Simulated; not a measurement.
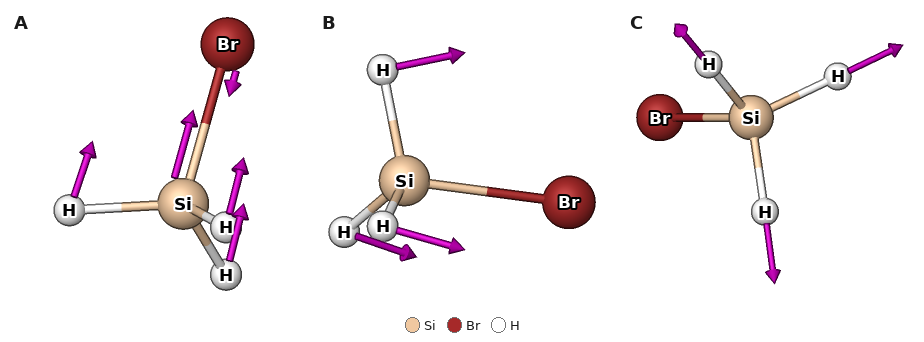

3 normal modes of one molecule or complex, as arrows. Harmonic vibrations computed with RKS PBE0-D4/def2-TZVP at a stationary point of the same level.

**Match the panels to the wavenumbers 430 cm⁻¹, 924 cm⁻¹, 2247 cm⁻¹.**

A: 430 cm⁻¹, Br–Si stretching
B: 924 cm⁻¹, Br–Si–H bending
C: 2247 cm⁻¹, in-phase stretching of 3 Si–H bonds

The PBE0-D4/def2-TZVP vibrational analysis behind this (5 atoms in its input) took 12 s on 4 threads of Arm Neoverse V1. The host was shared, and the program was a development build.
